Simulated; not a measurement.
# In2Se2 sheet: levels of theory

Aim: for In2Se2 sheet, compare levels of theory; the runs are relaxing the atoms and single point.

Program: an electronic-structure code. Level of theory: DFT LDA, scalar-relativistic, plane waves, PAW, and further levels as typed in the inputs. These are calculated values, not measurements.

### Step 1. The starting structure

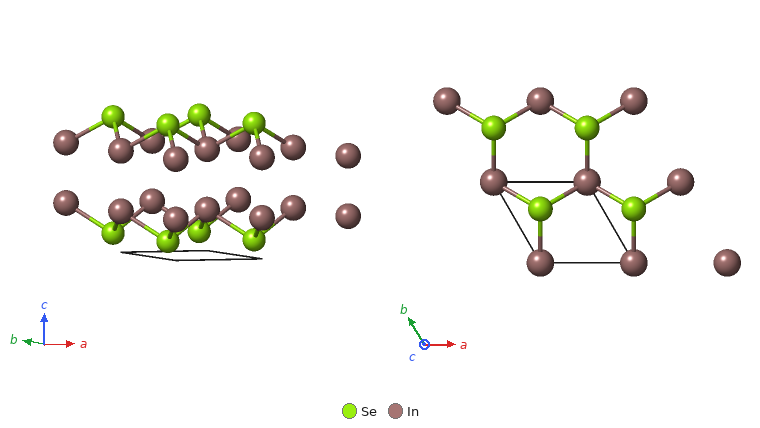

Start, viewed from the side (left, normal up) and from above (right); selenium green, indium brown. 2×2×1 cells are drawn. Atoms on the faces are drawn again on the opposite ones.

Coordinates:

```
CELL_PARAMETERS angstrom
4.00000 0.00000 0.00000
-2.00000 3.46410 0.00000
0.00000 0.00000 23.38000
ATOMIC_POSITIONS crystal
Se 0.33333 0.66667 0.38494
In 0.00000 0.00000 0.44033
In 0.00000 0.00000 0.55967
Se 0.33333 0.66667 0.61506
```

### Step 2. Relaxing the atoms: In2Se2 sheet, no spin

Contents of input.yaml:

```yaml
crystal:
  lattice:
    - [4.0, 0.0, 0.0]
    - [-2.0, 3.4641016151, 0.0]
    - [0.0, 0.0, 23.38]
  atoms:
    - { symbol: Se, position: [0.3333333333, 0.6666666667, 0.3849443969] }
    - { symbol: In, position: [0.0, 0.0, 0.4403336185] }
    - { symbol: In, position: [0.0, 0.0, 0.5596663815] }
    - { symbol: Se, position: [0.3333333333, 0.6666666667, 0.6150556031] }
  periodic: [true, true, false]
scf:
  occupations: { method: gaussian, width: 0.02 }
  n_extra_bands: 6
output:
  forces: true
  stress: false
  write_density: true
  write_potential: true
  elf: true
  volumetric_format: npy
kpoints:
  mp_grid: { grid: [10, 10, 1] }
hamiltonian:
  xc: lda
relax:
  f_tol: 0.004
  max_steps: 100
```

The run is started by

```bash
dft run input.yaml --threads 8 --pin off --max-ram 24576MiB --backend cpu --events-out ev --progress --plain --runs-dir out
```

Output (excerpt; [...] marks lines left out):

```text
Warning: crystal.periodic: the lattice vector that does not repeat stood 0.000° off the slab's normal, 23.380 Å along it as the deck builds it. The run solves the slab on a vector along the normal, 34.560 Å long, with every atom where it was (on the deck's vector they left 18.00 Å outside [...]
Warning: RAYON_NUM_THREADS=8 ignored (pool sized by the plan → 8); use --threads N
[...]
scf.n_extra_bands = 6 over 29 filled bands (N_el = 58.0): the run solves 35 bands
[...]
Pseudopotentials: kind: paw
Pseudopotential: Se, paw, valence charge 16, recommended cutoff 420 eV (normal), Se.paw
Pseudopotential: In, paw, valence charge 13, recommended cutoff 420 eV (normal), In.paw
Functional definition: SPW92
[...]
Crystal: 4 atoms, lattice volume = 478.877 Å³
Basis set: ecut = 420 eV, 9463 PW (Γ)
Bands: 35, of which v1, the nominal top of the filled ones, is band 29 counted from 1 (28 counted from 0)
Symmetry: 12 space group operations
Space group: P-6m2 (ITA 187), of the structure as read, at distance tolerance 7.8e-5 Å
k-points: 14 of 100 (time reversal used)
[...]
SCF iter   1: F=—  HF=-21682.595797 eV  |F-HF|=—  |Δ(HF+E_count)|=         —  Δρ=3.52e-3  dr2=8.32e-2  ethr=1.77e-3  ⟨swp⟩=14.1  Hψ=3042  notcnv=0
[...]
relax step   1: F+E_penalty+E_count = -21682.57715473 eV  Δ(F+E_penalty+E_count) = +0.000e0 eV  max|allowed force component| = 3.217e-1 eV/Å  Δτ_max = 0.0000 Å  (7 SCF iters, dr2 threshold 4.00e-7 eV, accepted)
[...]
relax step   4: F+E_penalty+E_count = -21682.59909428 eV  Δ(F+E_penalty+E_count) = -7.976e-4 eV  max|allowed force component| = 5.753e-3 eV/Å  Δτ_max = 0.0096 Å  (5 SCF iters, dr2 threshold 3.92e-7 eV, accepted)
[...]
relax step   5: F+E_penalty+E_count = -21682.59909686 eV  Δ(F+E_penalty+E_count) = -2.582e-6 eV  max|allowed force component| = 5.729e-5 eV/Å  Δτ_max = 0.0005 Å  (4 SCF iters, accepted)
NSCF: frozen V_eff on 14 k-points
[...]
WARN: The output density's exchange-correlation potential varies sharply where the density is thin. Do not read a vacuum level from v_tot or v_xc, or from such a field of the output density. On a cell that repeats whose density bears no net charge and no dipole along the vacuum's axis use [...]
SCF converged after 4 iterations
Free energy (F): -21682.599097 eV
[...]
E sigma→0 (E₀):  -21682.599097 eV
Fermi energy:    -5.393115 eV
[...]
--- Forces (eV/Å), atoms counted from 1 ---
  atom   1  Se     0.00000000     0.00000000     0.00005729
  atom   2  In     0.00000000    -0.00000000    -0.00001869
  atom   3  In     0.00000000    -0.00000000     0.00001869
  atom   4  Se     0.00000000     0.00000000    -0.00005729
[...]
--- Band table (eV; the first three rows and the last of 14) ---
[...]
  ° read free of the cell's end (the report's vacuum.weakly_bound_levels)
--- Relaxed structure (5 steps of the walk, 4 accepted, 0 SCFs on fresh bases) ---
  F+E_penalty+E_count = -21682.59909686 eV   max|allowed force component| = 5.729e-5 eV/Å
  cell:  # Å, volume = 478.8774 Å³
    - [3.9999999999782023, 0.0, 0.0]
    - [-1.9999999999891012, 3.4641016151188775, 0.0]
    - [0.0, 0.0, 34.560000001912]
  atoms:
    - { symbol: Se, position: [0.33333333333333337, 0.6666666666666667, 0.2624877423717495] }
    - { symbol: In, position: [-3.0814879110195774e-33, -3.700743415524895e-17, 0.2986054945105037] }
    - { symbol: In, position: [-3.0814879110195774e-33, -3.700743415524895e-17, 0.377899135081699] }
    - { symbol: Se, position: [0.33333333333333337, 0.6666666666666667, 0.4140168872204531] }
```

Wall time 16 s (8 threads of Intel Xeon Platinum 8175M at 2.50GHz (Skylake/Cascade Lake), shared host); peak memory 1.2 GiB.

The steps of the relaxation:

| step | E - E(step 1) (eV/cell) | largest force component (eV/Å) |
| --- | --- | --- |
| 1 | 0.0000 | 0.3217 |
| 2 | 0.0559 | 0.4569 |
| 3 | -0.0211 | 0.0792 |
| 4 | -0.0219 | 0.0058 |
| 5 | -0.0219 | 0.0001 |

Step 1 is the start. Step 2 was tried and not accepted.

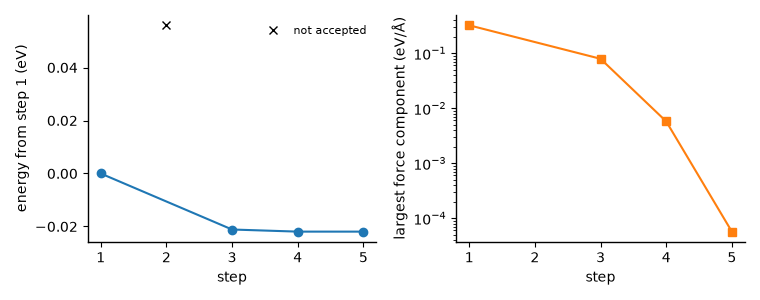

Energy and largest force along the relaxation.

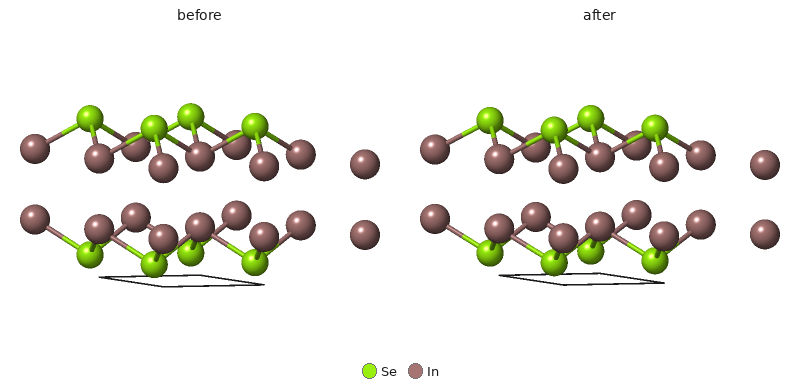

Before and after, at one scale. The change is too small to see at this scale.

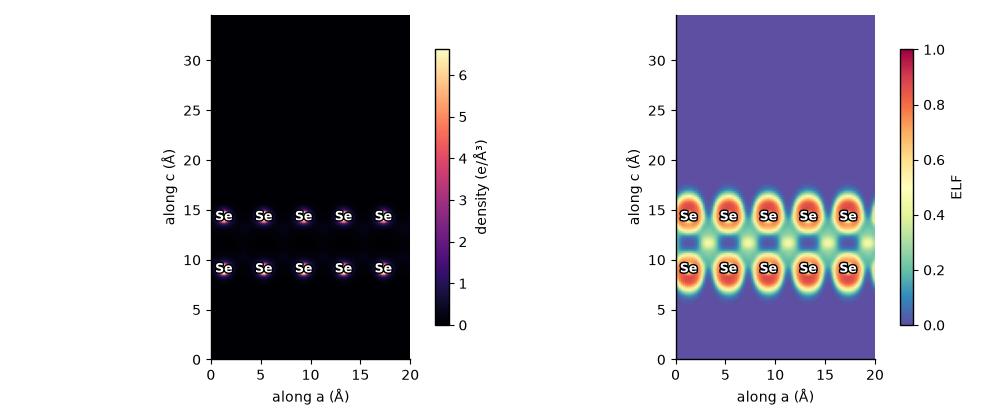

Density (left) and ELF (right) in a lattice plane of the grid's cell (edges 4.00 and 34.56 Å, at 0.667 of the third edge), which holds Se. Only atoms in the plane are labelled; the density scale stops at 6.61 e/Å³. Both are smooth fields of the valence electrons: close to the nuclei they are not physical.

The highest ELF values outside the cores: 0.88 beside Se, off the lines to its neighbours, 0.9 Å from Se; 0.80 on the Se–In line, 0.9 Å from Se; 0.80 in the shell around Se, 0.8 Å from Se.

### Step 3. Single point

It takes the final geometry of step 2.

Contents of input.yaml:

```yaml
crystal:
  lattice:
    - [4.0, 0.0, 0.0]
    - [-2.0, 3.4641016151, 0.0]
    - [0.0, 0.0, 34.5600000019]
  atoms:
    - { symbol: Se, position: [0.3333333333, 0.6666666667, 0.2624877424] }
    - { symbol: In, position: [0.0, 0.0, 0.2986054945] }
    - { symbol: In, position: [0.0, 0.0, 0.3778991351] }
    - { symbol: Se, position: [0.3333333333, 0.6666666667, 0.4140168872] }
  periodic: [true, true, false]
scf:
  occupations: { method: gaussian, width: 0.01 }
  n_extra_bands: 6
output:
  eigenvalues: true
  eigenstates: { kpoints: [[0.0, 0.0, 0.0]], top_band: c3, e_range: [-3, 4] }
kpoints:
  mp_grid: { grid: [10, 10, 1] }
hamiltonian:
  xc: lda
```

The run is started by

```bash
dft run input.yaml --threads 8 --pin off --max-ram 24576MiB --backend cpu --events-out ev --progress --plain --runs-dir out
```

Output (excerpt; [...] marks lines left out):

```text
Warning: RAYON_NUM_THREADS=8 ignored (pool sized by the plan → 8); use --threads N
scf.n_extra_bands = 6 over 29 filled bands (N_el = 58.0): the run solves 35 bands
[...]
[... 4 set-up lines as earlier in the session ...]
[...]
Crystal: 4 atoms, lattice volume = 478.877 Å³
Basis set: ecut = 420 eV, 9463 PW (Γ)
Bands: 35, of which v1, the nominal top of the filled ones, is band 29 counted from 1 (28 counted from 0)
[... 2 set-up lines as earlier in the session ...]
k-points: 14 of 100 (time reversal used)
[...]
SCF iter   1: F=—  HF=-21682.617691 eV  |F-HF|=—  |Δ(HF+E_count)|=         —  Δρ=3.52e-3  dr2=7.87e-2  ethr=1.77e-3  ⟨swp⟩=14.4  Hψ=3062  notcnv=0
[...]
SCF iter   7: F=-21682.599097 eV  HF=-21682.599097 eV  |F-HF|=8.11e-10  |Δ(HF+E_count)|=   1.13e-7  Δρ=1.73e-6  dr2=1.20e-8  ethr=1.72e-10  ⟨swp⟩=13.4  Hψ=1759  notcnv=0
[...]
NSCF: frozen V_eff on 1 k-points
SCF converged after 7 iterations
Free energy (F): -21682.599097 eV
[...]
E sigma→0 (E₀):  -21682.599097 eV
Fermi energy:    -5.393224 eV
[...]
--- Band table (eV; the first three rows and the last of 14) ---
[...]
  ° read free of the cell's end (the report's vacuum.weakly_bound_levels)
```

Run time: 5.2 s. Hardware: 8 threads of Intel Xeon Platinum 8175M at 2.50GHz (Skylake/Cascade Lake), shared host; peak memory 1.1 GiB.

### Step 4. Single point: r2SCAN

It takes the final geometry of step 2.

Changes to input.yaml since step 3:

```diff
@@ -20,2 +20,2 @@
 hamiltonian:
-  xc: lda
+  xc: r2scan
```

The run is started by

```bash
dft run input.yaml --threads 8 --pin off --max-ram 24576MiB --backend cpu --events-out ev --progress --plain --runs-dir out
```

Output (excerpt; [...] marks lines left out):

```text
Warning: RAYON_NUM_THREADS=8 ignored (pool sized by the plan → 8); use --threads N
scf.n_extra_bands = 6 over 29 filled bands (N_el = 58.0): the run solves 35 bands
[...]
[... 1 set-up line as earlier in the session ...]
Pseudopotential: Se, paw, valence charge 16, recommended cutoff 500 eV (meta_gga), Se.paw
Pseudopotential: In, paw, valence charge 13, recommended cutoff 500 eV (meta_gga), In.paw
Functional definition: r2SCAN
[...]
Crystal: 4 atoms, lattice volume = 478.877 Å³
Basis set: ecut = 500 eV, 12229 PW (Γ), exchange–correlation on 120×120×1024 points (64 copies of the dense FFT grid, shifted against one another)
Bands: 35, of which v1, the nominal top of the filled ones, is band 29 counted from 1 (28 counted from 0)
[... 2 set-up lines as earlier in the session ...]
k-points: 14 of 100 (time reversal used)
[...]
SCF iter   1: F=—  HF=-22182.519879 eV  |F-HF|=—  |Δ(HF+E_count)|=         —  Δρ=2.69e-3  dr2=2.41e-2  dr2_τ=1.70e-2  ethr=1.77e-3  ⟨swp⟩=14.6  Hψ=3096  notcnv=0
[...]
SCF iter   7: F=-22182.539533 eV  HF=-22182.539533 eV  |F-HF|=3.58e-8  |Δ(HF+E_count)|=   4.61e-7  Δρ=2.30e-6  dr2=1.92e-8  dr2_τ=2.01e-9  ethr=1.72e-10  ⟨swp⟩=15.3  Hψ=1986  notcnv=0
[...]
NSCF: frozen V_eff on 1 k-points
SCF converged after 7 iterations
Free energy (F): -22182.539533 eV
[...]
E sigma→0 (E₀):  -22182.539533 eV
Fermi energy:    -5.160062 eV
[...]
--- Band table (eV; the first three rows and the last of 14) ---
[...]
  ° read free of the cell's end (the report's vacuum.weakly_bound_levels)
```

Wall time 11 s (8 threads of Intel Xeon Platinum 8175M at 2.50GHz (Skylake/Cascade Lake), shared host); peak memory 2 GiB.

### Step 5. Single point: HSE06, mesh 6×6×1

It takes the final geometry of step 2.

Changes to input.yaml since step 4:

```diff
@@ -17,5 +17,9 @@
   eigenstates: { kpoints: [[0.0, 0.0, 0.0]], top_band: c3, e_range: [-3, 4] }
+  write_density: true
+  write_potential: true
+  elf: true
+  volumetric_format: npy
 kpoints:
-  mp_grid: { grid: [10, 10, 1] }
+  mp_grid: { grid: [6, 6, 1] }
 hamiltonian:
-  xc: r2scan
+  xc: hse06
```

The run is started by

```bash
dft run input.yaml --threads 8 --pin off --max-ram 24576MiB --backend cpu --events-out ev --progress --plain --runs-dir out
```

Output (excerpt; [...] marks lines left out):

```text
Warning: RAYON_NUM_THREADS=8 ignored (pool sized by the plan → 8); use --threads N
scf.n_extra_bands = 6 over 29 filled bands (N_el = 58.0): the run solves 35 bands
[...]
[... 3 set-up lines as earlier in the session ...]
Functional definition: HSE06
[...]
Crystal: 4 atoms, lattice volume = 478.877 Å³
Basis set: ecut = 420 eV, 9463 PW (Γ)
Bands: 35, of which v1, the nominal top of the filled ones, is band 29 counted from 1 (28 counted from 0)
[... 2 set-up lines as earlier in the session ...]
k-points: 7 of 36 (time reversal used)
[...]
SCF iter   1: F=—  HF=-22135.857990 eV  |F-HF|=—  |Δ(HF+E_count)|=         —  Δρ=1.13e-3  dr2=1.52e-2  ethr=1.77e-3  ⟨swp⟩=9.7  Hψ=1051  notcnv=0
[...]
SCF 1 stopped early in 4 iterations: F = -22135.857098 eV  dr2 = 4.82e-5
[...]
Frozen-core exchange: fock
[...]
Frozen-core exchange: fock
[...]
SCF iter   4: F=-22146.932720 eV  HF=-22146.932720 eV  |F-HF|=1.59e-9  |Δ(HF+E_count)|=   2.91e-8  Δρ=2.17e-6  dr2=1.79e-8  ethr=3.14e-10  ⟨swp⟩=3.4  Hψ=532  notcnv=0  defer=2
[...]
hybrid outer 2: dexx = +1.064e-6 eV, tail = 7.64e-8 eV, Δε = 3.26e-3 eV (about 1.56e-4 eV left of the loop's levels)
NSCF: frozen V_eff on 1 k-points
WARN: The output density's exchange-correlation potential varies sharply where the density is thin. Do not read a vacuum level from v_tot or v_xc, or from such a field of the output density. On a cell that repeats whose density bears no net charge and no dipole along the vacuum's axis use [...]
hybrid SCF converged: 2 outer / 11 inner (+4 warm-up), last move |dexx| = 1.06e-6 eV, tail = 7.64e-8 eV
Stability not checked: this state was not tested for a lower state beside it, because the functional holds exact exchange (a hybrid, or Hartree-Fock), whose exchange loop this test does not read (fock_operator; see scf.lower_state_search)
Free energy (F): -22146.932720 eV
Frozen-core exchange: fock
[...]
E sigma→0 (E₀):  -22146.932720 eV
Fermi energy:    -5.227315 eV
[...]
--- Band table (eV; the first three rows and the last of 7) ---
[...]
  the weakly bound empty levels are not read free of the cell's end (exact_exchange)
```

It took 92 s on 8 threads of Intel Xeon Platinum 8175M at 2.50GHz (Skylake/Cascade Lake), shared host; peak memory 8.3 GiB.

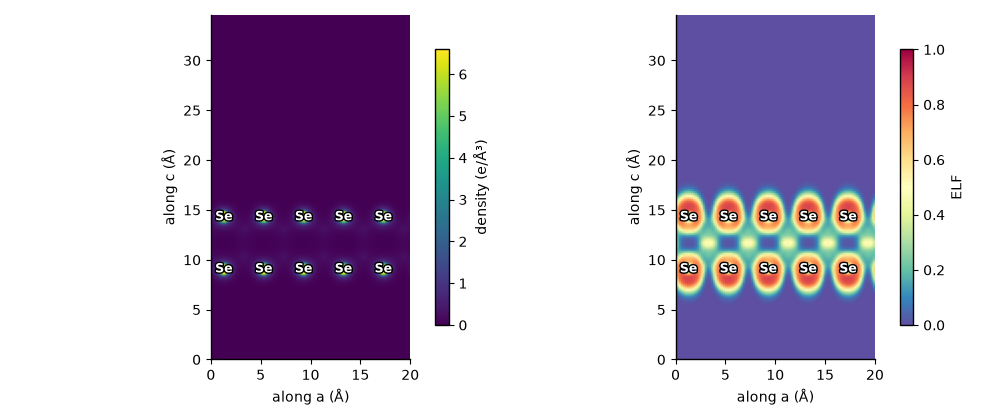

Density (left) and ELF (right) in a lattice plane of the grid's cell (edges 4.00 and 34.56 Å, at 0.667 of the third edge), which holds Se. Only atoms in the plane are labelled; the density scale stops at 6.59 e/Å³. Both are smooth fields of the valence electrons: close to the nuclei they are not physical.

Maxima of ELF outside the ion cores: 0.88 beside Se, off the lines to its neighbours, 0.9 Å from Se; 0.81 on the Se–In line, 0.9 Å from Se; 0.61 between the atoms, 1.5 Å from In.

### Step 6. The runs side by side

```
step   level   k mesh  energy above the lowest (eV)  gap on the mesh (eV)   time
   2     LDA  10×10×1                         0.000                  1.45   16 s
   3     LDA  10×10×1                         0.000                  1.45  5.2 s
   4  r2SCAN  10×10×1                           n/a                  2.07   11 s
   5   HSE06    6×6×1                           n/a                  2.43   92 s
```

Energies compare only among runs of one formula, size, charge, level and basis; each such set counts from its lowest member.

In words: The rows set the runs side by side; convergence of the settings was not tested in this session.
